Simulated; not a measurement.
Molecular dynamics, with input and output: C3H10Si (part 1 of 4)

- system: C3H10Si
- method: RKS r2SCAN-D4/STO-3G

It belongs to a series of runs on one base structure; here: dynamics from the last frame of an earlier run.

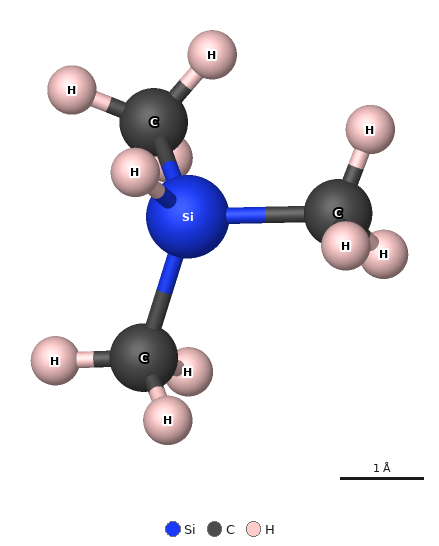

Fig. 1: The input geometry (ball-and-stick view, seen at a tilt). Bond lengths as drawn: C–H 1.06 to 1.14 Å, C–Si 1.87 to 1.89 Å and H–Si 1.41 Å.

**Input**
```yaml
crystal:
  periodic: [false, false, false]
  atoms:
    - { symbol: Si, position_ang: [0.027663, -0.026037, 0.047381] }
    - { symbol: C, position_ang: [-0.256008, -0.25187, 1.881698] }
    - { symbol: H, position_ang: [-1.33955, -0.242675, 2.089715] }
    - { symbol: H, position_ang: [0.088782, -1.228482, 2.234125] }
    - { symbol: H, position_ang: [0.341837, 0.483848, 2.351411] }
    - { symbol: H, position_ang: [1.424522, 0.076741, -0.116035] }
    - { symbol: C, position_ang: [-0.980561, 1.402, -0.609966] }
    - { symbol: H, position_ang: [-2.052208, 1.052502, -0.482501] }
    - { symbol: H, position_ang: [-0.795476, 2.339192, -0.034047] }
    - { symbol: H, position_ang: [-0.824643, 1.544679, -1.690552] }
    - { symbol: C, position_ang: [-0.513666, -1.566217, -0.914257] }
    - { symbol: H, position_ang: [-1.628104, -1.638993, -1.144382] }
    - { symbol: H, position_ang: [0.088125, -1.686922, -1.798306] }
    - { symbol: H, position_ang: [-0.275808, -2.382139, -0.220962] }
basis:
  gaussian: { orbitals: STO-3G }
hamiltonian:
  xc: r2scan
  dispersion: d4
md:
  timestep: 0.25
  n_steps: 100
  ensemble: nve
  temperature: 500.0
  initial_velocities: maxwell_boltzmann
  seed: 304379
```

Launch command:
```bash
dft run input.yaml --threads 1 --pin off --max-ram 2048MiB --backend cpu --events-out ev --progress --plain --runs-dir out
```

**What the program printed**
```
Engine: dft, aarch64-unknown-linux-gnu
Functional definition: r2SCAN
  parameter k0 = 0.174
  parameter k1 = 0.065
  parameter a1 = 4.9479
  exchange = r2scan_x(k0 = k0, k1 = k1, a1 = a1)
  correlation = r2scan_c
483 factors; integrals over basis functions are off by at most 1.1e-5 eV
mean field evaluation 1: about -11019.9874 eV, gradient 1.6e1 eV
mean field evaluation 2: about -11020.1445 eV, gradient 1.4e1 eV
mean field evaluation 4: about -11020.7947 eV, gradient 2.6e-1 eV
mean field evaluation 8: about -11020.6813 eV, gradient 4.2e-2 eV
mean field -11020.68126433 eV, -405.0025663779 hartree, gradient 8.3e-5 eV, S^2 0.000000; 0 other end points of the search recorded, 0 dependent functions left out
the calculation of the forces begins
reference -11020.68127135 eV, -405.0025666360 hartree; 21, 21 occupied and 13, 13 virtual orbitals, 483 factors
md step     0: t =     0.00 fs  T =   500.0 K  F+E_penalty+E_count = -11020.74815985 eV  E_kin = 0.775560 eV  conserved = -11019.97259986 eV  (20 SCF iters)
these checks for a lower state are left out or cut short: starts, cluster_reference, orbital_swaps, neighbouring_geometries, increment
483 factors; integrals over basis functions are off by at most 1.1e-5 eV
mean field evaluation 16: about -11020.6728 eV, gradient 1.6e-1 eV
mean field -11020.67293671 eV, -405.0022603437 hartree, gradient 7.4e-6 eV, S^2 0.000000; 0 other end points of the search recorded, 0 dependent functions left out
the calculation of the forces begins
reference -11020.67294375 eV, -405.0022606023 hartree; 21, 21 occupied and 13, 13 virtual orbitals, 483 factors
md step     1: t =     0.25 fs  T =   494.7 K  F+E_penalty+E_count = -11020.73984369 eV  E_kin = 0.767299 eV  conserved = -11019.97254486 eV  (23 SCF iters)
[... from here on the SCF iterations and repeated set-up lines of each step are left out, up to the last step ...]
md step     2: t =     0.50 fs  T =   490.2 K  F+E_penalty+E_count = -11020.73289377 eV  E_kin = 0.760384 eV  conserved = -11019.97251008 eV  (23 SCF iters)
md step     3: t =     0.75 fs  T =   487.0 K  F+E_penalty+E_count = -11020.72787149 eV  E_kin = 0.755375 eV  conserved = -11019.97249604 eV  (23 SCF iters)
md step     4: t =     1.00 fs  T =   485.1 K  F+E_penalty+E_count = -11020.72501893 eV  E_kin = 0.752518 eV  conserved = -11019.97250096 eV  (23 SCF iters)
md step     5: t =     1.25 fs  T =   484.7 K  F+E_penalty+E_count = -11020.72428314 eV  E_kin = 0.751762 eV  conserved = -11019.97252137 eV  (23 SCF iters)
md step     6: t =     1.50 fs  T =   485.3 K  F+E_penalty+E_count = -11020.72536683 eV  E_kin = 0.752813 eV  conserved = -11019.97255351 eV  (23 SCF iters)
md step     7: t =     1.75 fs  T =   486.9 K  F+E_penalty+E_count = -11020.72778869 eV  E_kin = 0.755196 eV  conserved = -11019.97259288 eV  (23 SCF iters)
md step     8: t =     2.00 fs  T =   488.9 K  F+E_penalty+E_count = -11020.73094642 eV  E_kin = 0.758310 eV  conserved = -11019.97263648 eV  (23 SCF iters)
md step     9: t =     2.25 fs  T =   490.9 K  F+E_penalty+E_count = -11020.73416883 eV  E_kin = 0.761487 eV  conserved = -11019.97268170 eV  (23 SCF iters)
md step    10: t =     2.50 fs  T =   492.6 K  F+E_penalty+E_count = -11020.73675910 eV  E_kin = 0.764033 eV  conserved = -11019.97272642 eV  (24 SCF iters)
md step    11: t =     2.75 fs  T =   493.4 K  F+E_penalty+E_count = -11020.73803051 eV  E_kin = 0.765262 eV  conserved = -11019.97276896 eV  (23 SCF iters)
md step    12: t =     3.00 fs  T =   492.9 K  F+E_penalty+E_count = -11020.73733953 eV  E_kin = 0.764533 eV  conserved = -11019.97280694 eV  (23 SCF iters)
md step    13: t =     3.25 fs  T =   490.8 K  F+E_penalty+E_count = -11020.73412470 eV  E_kin = 0.761287 eV  conserved = -11019.97283729 eV  (23 SCF iters)
md step    14: t =     3.50 fs  T =   486.8 K  F+E_penalty+E_count = -11020.72795427 eV  E_kin = 0.755098 eV  conserved = -11019.97285639 eV  (23 SCF iters)
md step    15: t =     3.75 fs  T =   480.8 K  F+E_penalty+E_count = -11020.71858328 eV  E_kin = 0.745723 eV  conserved = -11019.97286019 eV  (24 SCF iters)
md step    16: t =     4.00 fs  T =   472.7 K  F+E_penalty+E_count = -11020.70601593 eV  E_kin = 0.733171 eV  conserved = -11019.97284480 eV  (24 SCF iters)
md step    17: t =     4.25 fs  T =   462.7 K  F+E_penalty+E_count = -11020.69056300 eV  E_kin = 0.717756 eV  conserved = -11019.97280744 eV  (21 SCF iters)
md step    18: t =     4.50 fs  T =   451.4 K  F+E_penalty+E_count = -11020.67287897 eV  E_kin = 0.700132 eV  conserved = -11019.97274727 eV  (23 SCF iters)
md step    19: t =     4.75 fs  T =   439.2 K  F+E_penalty+E_count = -11020.65396470 eV  E_kin = 0.681297 eV  conserved = -11019.97266789 eV  (23 SCF iters)
md step    20: t =     5.00 fs  T =   427.1 K  F+E_penalty+E_count = -11020.63511483 eV  E_kin = 0.662539 eV  conserved = -11019.97257560 eV  (23 SCF iters)
md step    21: t =     5.25 fs  T =   416.0 K  F+E_penalty+E_count = -11020.61781053 eV  E_kin = 0.645330 eV  conserved = -11019.97248065 eV  (23 SCF iters)
md step    22: t =     5.50 fs  T =   406.9 K  F+E_penalty+E_count = -11020.60355689 eV  E_kin = 0.631161 eV  conserved = -11019.97239570 eV  (23 SCF iters)
md step    23: t =     5.75 fs  T =   400.6 K  F+E_penalty+E_count = -11020.59368590 eV  E_kin = 0.621352 eV  conserved = -11019.97233385 eV  (23 SCF iters)
md step    24: t =     6.00 fs  T =   397.7 K  F+E_penalty+E_count = -11020.58915540 eV  E_kin = 0.616849 eV  conserved = -11019.97230616 eV  (23 SCF iters)
md step    25: t =     6.25 fs  T =   398.5 K  F+E_penalty+E_count = -11020.59038220 eV  E_kin = 0.618063 eV  conserved = -11019.97231882 eV  (23 SCF iters)
md step    26: t =     6.50 fs  T =   402.8 K  F+E_penalty+E_count = -11020.59714728 eV  E_kin = 0.624775 eV  conserved = -11019.97237248 eV  (23 SCF iters)
md step    27: t =     6.75 fs  T =   410.1 K  F+E_penalty+E_count = -11020.60859451 eV  E_kin = 0.636133 eV  conserved = -11019.97246103 eV  (23 SCF iters)
md step    28: t =     7.00 fs  T =   419.5 K  F+E_penalty+E_count = -11020.62332969 eV  E_kin = 0.650758 eV  conserved = -11019.97257190 eV  (23 SCF iters)
md step    29: t =     7.25 fs  T =   430.0 K  F+E_penalty+E_count = -11020.63960630 eV  E_kin = 0.666916 eV  conserved = -11019.97269051 eV  (23 SCF iters)
md step    30: t =     7.50 fs  T =   440.2 K  F+E_penalty+E_count = -11020.65555700 eV  E_kin = 0.682756 eV  conserved = -11019.97280102 eV  (23 SCF iters)
md step    31: t =     7.75 fs  T =   449.1 K  F+E_penalty+E_count = -11020.66943726 eV  E_kin = 0.696547 eV  conserved = -11019.97289015 eV  (23 SCF iters)
md step    32: t =     8.00 fs  T =   455.7 K  F+E_penalty+E_count = -11020.67983687 eV  E_kin = 0.706889 eV  conserved = -11019.97294771 eV  (23 SCF iters)
md step    33: t =     8.25 fs  T =   459.6 K  F+E_penalty+E_count = -11020.68583636 eV  E_kin = 0.712867 eV  conserved = -11019.97296894 eV  (23 SCF iters)
md step    34: t =     8.50 fs  T =   460.4 K  F+E_penalty+E_count = -11020.68708743 eV  E_kin = 0.714134 eV  conserved = -11019.97295304 eV  (23 SCF iters)
md step    35: t =     8.75 fs  T =   458.3 K  F+E_penalty+E_count = -11020.68382095 eV  E_kin = 0.710916 eV  conserved = -11019.97290460 eV  (23 SCF iters)
md step    36: t =     9.00 fs  T =   453.8 K  F+E_penalty+E_count = -11020.67678235 eV  E_kin = 0.703952 eV  conserved = -11019.97283059 eV  (21 SCF iters)
md step    37: t =     9.25 fs  T =   447.7 K  F+E_penalty+E_count = -11020.66711583 eV  E_kin = 0.694374 eV  conserved = -11019.97274134 eV  (23 SCF iters)
md step    38: t =     9.50 fs  T =   440.7 K  F+E_penalty+E_count = -11020.65620868 eV  E_kin = 0.683561 eV  conserved = -11019.97264780 eV  (23 SCF iters)
md step    39: t =     9.75 fs  T =   433.9 K  F+E_penalty+E_count = -11020.64552201 eV  E_kin = 0.672962 eV  conserved = -11019.97255968 eV  (18 SCF iters)
md step    40: t =    10.00 fs  T =   428.0 K  F+E_penalty+E_count = -11020.63643144 eV  E_kin = 0.663946 eV  conserved = -11019.97248593 eV  (18 SCF iters)
md step    41: t =    10.25 fs  T =   424.0 K  F+E_penalty+E_count = -11020.63009132 eV  E_kin = 0.657659 eV  conserved = -11019.97243208 eV  (18 SCF iters)
md step    42: t =    10.50 fs  T =   422.2 K  F+E_penalty+E_count = -11020.62734308 eV  E_kin = 0.654942 eV  conserved = -11019.97240135 eV  (18 SCF iters)
md step    43: t =    10.75 fs  T =   423.1 K  F+E_penalty+E_count = -11020.62866688 eV  E_kin = 0.656273 eV  conserved = -11019.97239359 eV  (18 SCF iters)
md step    44: t =    11.00 fs  T =   426.6 K  F+E_penalty+E_count = -11020.63417839 eV  E_kin = 0.661772 eV  conserved = -11019.97240682 eV  (17 SCF iters)
md step    45: t =    11.25 fs  T =   432.7 K  F+E_penalty+E_count = -11020.64365732 eV  E_kin = 0.671219 eV  conserved = -11019.97243792 eV  (17 SCF iters)
md step    46: t =    11.50 fs  T =   441.0 K  F+E_penalty+E_count = -11020.65659602 eV  E_kin = 0.684113 eV  conserved = -11019.97248330 eV  (18 SCF iters)
md step    47: t =    11.75 fs  T =   451.1 K  F+E_penalty+E_count = -11020.67225594 eV  E_kin = 0.699716 eV  conserved = -11019.97253955 eV  (18 SCF iters)
md step    48: t =    12.00 fs  T =   462.3 K  F+E_penalty+E_count = -11020.68972292 eV  E_kin = 0.717119 eV  conserved = -11019.97260363 eV  (18 SCF iters)
md step    49: t =    12.25 fs  T =   474.0 K  F+E_penalty+E_count = -11020.70795760 eV  E_kin = 0.735285 eV  conserved = -11019.97267259 eV  (18 SCF iters)
md step    50: t =    12.50 fs  T =   485.5 K  F+E_penalty+E_count = -11020.72584268 eV  E_kin = 0.753099 eV  conserved = -11019.97274382 eV  (18 SCF iters)
md step    51: t =    12.75 fs  T =   496.0 K  F+E_penalty+E_count = -11020.74222964 eV  E_kin = 0.769415 eV  conserved = -11019.97281456 eV  (18 SCF iters)
md step    52: t =    13.00 fs  T =   504.9 K  F+E_penalty+E_count = -11020.75599022 eV  E_kin = 0.783110 eV  conserved = -11019.97288043 eV  (23 SCF iters)
md step    53: t =    13.25 fs  T =   511.3 K  F+E_penalty+E_count = -11020.76608127 eV  E_kin = 0.793144 eV  conserved = -11019.97293701 eV  (23 SCF iters)
md step    54: t =    13.50 fs  T =   514.9 K  F+E_penalty+E_count = -11020.77161825 eV  E_kin = 0.798639 eV  conserved = -11019.97297917 eV  (23 SCF iters)
md step    55: t =    13.75 fs  T =   515.1 K  F+E_penalty+E_count = -11020.77195713 eV  E_kin = 0.798955 eV  conserved = -11019.97300165 eV  (23 SCF iters)
md step    56: t =    14.00 fs  T =   511.7 K  F+E_penalty+E_count = -11020.76677524 eV  E_kin = 0.793775 eV  conserved = -11019.97299980 eV  (24 SCF iters)
md step    57: t =    14.25 fs  T =   504.9 K  F+E_penalty+E_count = -11020.75613878 eV  E_kin = 0.783168 eV  conserved = -11019.97297128 eV  (24 SCF iters)
md step    58: t =    14.50 fs  T =   494.9 K  F+E_penalty+E_count = -11020.74053872 eV  E_kin = 0.767623 eV  conserved = -11019.97291582 eV  (21 SCF iters)
md step    59: t =    14.75 fs  T =   482.3 K  F+E_penalty+E_count = -11020.72088476 eV  E_kin = 0.748047 eV  conserved = -11019.97283796 eV  (24 SCF iters)
md step    60: t =    15.00 fs  T =   467.9 K  F+E_penalty+E_count = -11020.69843982 eV  E_kin = 0.725695 eV  conserved = -11019.97274485 eV  (24 SCF iters)
md step    61: t =    15.25 fs  T =   452.6 K  F+E_penalty+E_count = -11020.67470174 eV  E_kin = 0.702055 eV  conserved = -11019.97264694 eV  (24 SCF iters)
md step    62: t =    15.50 fs  T =   437.5 K  F+E_penalty+E_count = -11020.65123831 eV  E_kin = 0.678682 eV  conserved = -11019.97255635 eV  (24 SCF iters)
md step    63: t =    15.75 fs  T =   423.6 K  F+E_penalty+E_count = -11020.62950005 eV  E_kin = 0.657016 eV  conserved = -11019.97248448 eV  (24 SCF iters)
md step    64: t =    16.00 fs  T =   411.4 K  F+E_penalty+E_count = -11020.61064229 eV  E_kin = 0.638202 eV  conserved = -11019.97244029 eV  (18 SCF iters)
md step    65: t =    16.25 fs  T =   401.6 K  F+E_penalty+E_count = -11020.59538811 eV  E_kin = 0.622960 eV  conserved = -11019.97242835 eV  (18 SCF iters)
md step    66: t =    16.50 fs  T =   394.2 K  F+E_penalty+E_count = -11020.58395852 eV  E_kin = 0.611511 eV  conserved = -11019.97244765 eV  (17 SCF iters)
md step    67: t =    16.75 fs  T =   389.1 K  F+E_penalty+E_count = -11020.57608440 eV  E_kin = 0.603592 eV  conserved = -11019.97249277 eV  (17 SCF iters)
md step    68: t =    17.00 fs  T =   385.9 K  F+E_penalty+E_count = -11020.57109356 eV  E_kin = 0.598539 eV  conserved = -11019.97255437 eV  (17 SCF iters)
md step    69: t =    17.25 fs  T =   383.9 K  F+E_penalty+E_count = -11020.56805733 eV  E_kin = 0.595436 eV  conserved = -11019.97262151 eV  (17 SCF iters)
md step    70: t =    17.50 fs  T =   382.5 K  F+E_penalty+E_count = -11020.56596502 eV  E_kin = 0.593283 eV  conserved = -11019.97268202 eV  (17 SCF iters)
md step    71: t =    17.75 fs  T =   381.1 K  F+E_penalty+E_count = -11020.56390121 eV  E_kin = 0.591175 eV  conserved = -11019.97272647 eV  (17 SCF iters)
md step    72: t =    18.00 fs  T =   379.4 K  F+E_penalty+E_count = -11020.56119186 eV  E_kin = 0.588443 eV  conserved = -11019.97274913 eV  (17 SCF iters)
md step    73: t =    18.25 fs  T =   377.0 K  F+E_penalty+E_count = -11020.55750047 eV  E_kin = 0.584752 eV  conserved = -11019.97274815 eV  (17 SCF iters)
md step    74: t =    18.50 fs  T =   374.0 K  F+E_penalty+E_count = -11020.55286040 eV  E_kin = 0.580136 eV  conserved = -11019.97272447 eV  (17 SCF iters)
md step    75: t =    18.75 fs  T =   370.7 K  F+E_penalty+E_count = -11020.54764460 eV  E_kin = 0.574960 eV  conserved = -11019.97268493 eV  (18 SCF iters)
md step    76: t =    19.00 fs  T =   367.4 K  F+E_penalty+E_count = -11020.54246752 eV  E_kin = 0.569829 eV  conserved = -11019.97263857 eV  (18 SCF iters)
md step    77: t =    19.25 fs  T =   364.5 K  F+E_penalty+E_count = -11020.53804590 eV  E_kin = 0.565450 eV  conserved = -11019.97259550 eV  (18 SCF iters)
md step    78: t =    19.50 fs  T =   362.6 K  F+E_penalty+E_count = -11020.53504237 eV  E_kin = 0.562478 eV  conserved = -11019.97256487 eV  (18 SCF iters)
md step    79: t =    19.75 fs  T =   361.9 K  F+E_penalty+E_count = -11020.53392572 eV  E_kin = 0.561373 eV  conserved = -11019.97255271 eV  (18 SCF iters)
md step    80: t =    20.00 fs  T =   362.5 K  F+E_penalty+E_count = -11020.53487914 eV  E_kin = 0.562319 eV  conserved = -11019.97256031 eV  (18 SCF iters)
md step    81: t =    20.25 fs  T =   364.4 K  F+E_penalty+E_count = -11020.53777739 eV  E_kin = 0.565192 eV  conserved = -11019.97258505 eV  (21 SCF iters)
md step    82: t =    20.50 fs  T =   367.2 K  F+E_penalty+E_count = -11020.54223137 eV  E_kin = 0.569611 eV  conserved = -11019.97261994 eV  (18 SCF iters)
md step    83: t =    20.75 fs  T =   370.7 K  F+E_penalty+E_count = -11020.54768958 eV  E_kin = 0.575033 eV  conserved = -11019.97265693 eV  (18 SCF iters)
md step    84: t =    21.00 fs  T =   374.5 K  F+E_penalty+E_count = -11020.55356274 eV  E_kin = 0.580875 eV  conserved = -11019.97268821 eV  (18 SCF iters)
md step    85: t =    21.25 fs  T =   378.2 K  F+E_penalty+E_count = -11020.55934325 eV  E_kin = 0.586635 eV  conserved = -11019.97270842 eV  (18 SCF iters)
md step    86: t =    21.50 fs  T =   381.6 K  F+E_penalty+E_count = -11020.56469019 eV  E_kin = 0.591975 eV  conserved = -11019.97271544 eV  (17 SCF iters)
md step    87: t =    21.75 fs  T =   384.7 K  F+E_penalty+E_count = -11020.56946538 eV  E_kin = 0.596755 eV  conserved = -11019.97270993 eV  (17 SCF iters)
md step    88: t =    22.00 fs  T =   387.5 K  F+E_penalty+E_count = -11020.57372059 eV  E_kin = 0.601025 eV  conserved = -11019.97269575 eV  (17 SCF iters)
md step    89: t =    22.25 fs  T =   390.0 K  F+E_penalty+E_count = -11020.57764239 eV  E_kin = 0.604964 eV  conserved = -11019.97267815 eV  (17 SCF iters)
md step    90: t =    22.50 fs  T =   392.5 K  F+E_penalty+E_count = -11020.58147465 eV  E_kin = 0.608812 eV  conserved = -11019.97266270 eV  (17 SCF iters)
md step    91: t =    22.75 fs  T =   395.1 K  F+E_penalty+E_count = -11020.58543572 eV  E_kin = 0.612782 eV  conserved = -11019.97265363 eV  (17 SCF iters)
md step    92: t =    23.00 fs  T =   397.8 K  F+E_penalty+E_count = -11020.58965047 eV  E_kin = 0.616996 eV  conserved = -11019.97265399 eV  (17 SCF iters)
md step    93: t =    23.25 fs  T =   400.6 K  F+E_penalty+E_count = -11020.59410668 eV  E_kin = 0.621442 eV  conserved = -11019.97266428 eV  (24 SCF iters)
md step    94: t =    23.50 fs  T =   403.6 K  F+E_penalty+E_count = -11020.59864590 eV  E_kin = 0.625963 eV  conserved = -11019.97268282 eV  (24 SCF iters)
md step    95: t =    23.75 fs  T =   406.3 K  F+E_penalty+E_count = -11020.60298751 eV  E_kin = 0.630281 eV  conserved = -11019.97270663 eV  (24 SCF iters)
md step    96: t =    24.00 fs  T =   408.8 K  F+E_penalty+E_count = -11020.60677832 eV  E_kin = 0.634047 eV  conserved = -11019.97273114 eV  (24 SCF iters)
md step    97: t =    24.25 fs  T =   410.6 K  F+E_penalty+E_count = -11020.60966020 eV  E_kin = 0.636908 eV  conserved = -11019.97275173 eV  (24 SCF iters)
md step    98: t =    24.50 fs  T =   411.7 K  F+E_penalty+E_count = -11020.61133974 eV  E_kin = 0.638575 eV  conserved = -11019.97276453 eV  (24 SCF iters)
md step    99: t =    24.75 fs  T =   411.9 K  F+E_penalty+E_count = -11020.61164649 eV  E_kin = 0.638879 eV  conserved = -11019.97276733 eV  (24 SCF iters)
these checks for a lower state are left out or cut short: starts, cluster_reference, orbital_swaps, neighbouring_geometries, increment
485 factors; integrals over basis functions are off by at most 3.4e-5 eV
mean field -11020.54354277 eV, -404.9975052042 hartree, gradient 8.0e-6 eV, S^2 0.000000; 0 other end points of the search recorded, 0 dependent functions left out
the calculation of the forces begins
reference -11020.54354977 eV, -404.9975054613 hartree; 21, 21 occupied and 13, 13 virtual orbitals, 485 factors
485 factors; integrals over basis functions are off by at most 3.4e-5 eV
mean field evaluation 736: about -11020.6471 eV, gradient 1.7e0 eV
mean field -11020.54354277 eV, -404.9975052042 hartree, gradient 8.0e-6 eV, S^2 0.000000; 1 other end points of the search recorded, 0 dependent functions left out
the calculation of the forces begins
reference -11020.54354977 eV, -404.9975054613 hartree; 21, 21 occupied and 13, 13 virtual orbitals, 485 factors
md step   100: t =    25.00 fs  T =   411.2 K  F+E_penalty+E_count = -11020.61056660 eV  E_kin = 0.637807 eV  conserved = -11019.97275989 eV  (21 SCF iters)
```

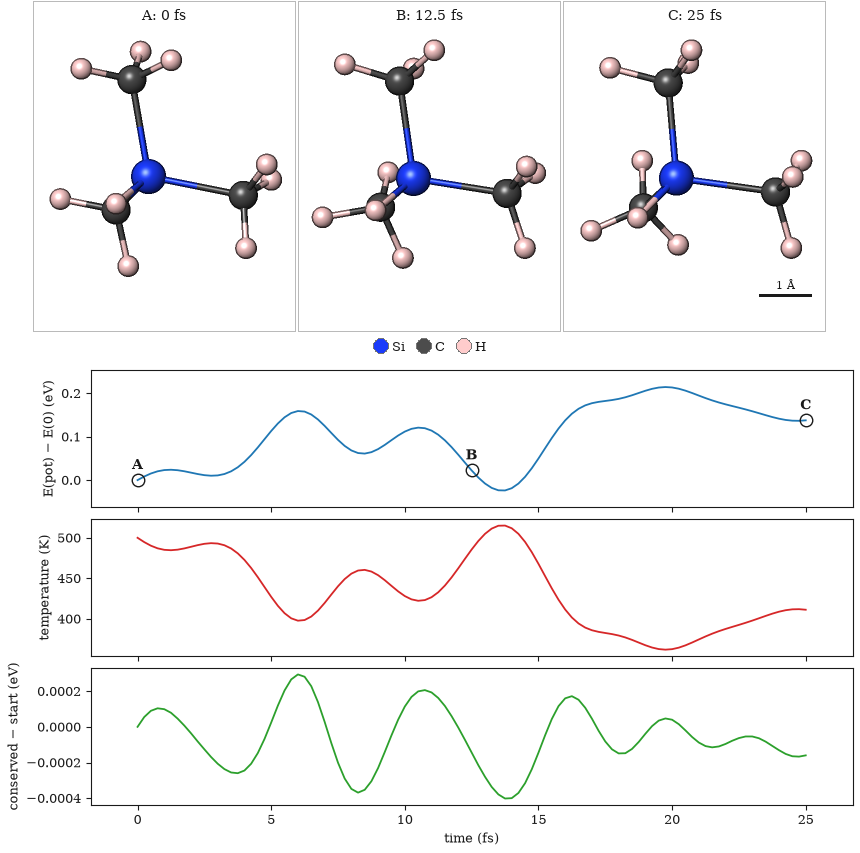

Fig. 2: Frames of the molecular dynamics (ball-and-stick, seen at a tilt) above the curves, on which the letters mark them. The trajectory kept here has 101 frames over 25 fs. The temperature starts at 500 K, ranges from 362 to 515 K and averages 414 K over the second half. The potential energy ends 0.138 eV above its first value. The conserved quantity stays within 0.0007 eV. After an unweighted best fit of the last frame on the first, the root-mean-square displacement is 0.41 Å, and H8 has moved furthest (0.74 Å).

Cost: the r2SCAN-D4/STO-3G dynamics run behind this (14 atoms in its input) took 6.3 min (wall time) on one thread of Arm Neoverse V1, with a peak memory of 0.1 GiB. The host was shared, and the program was a development build.
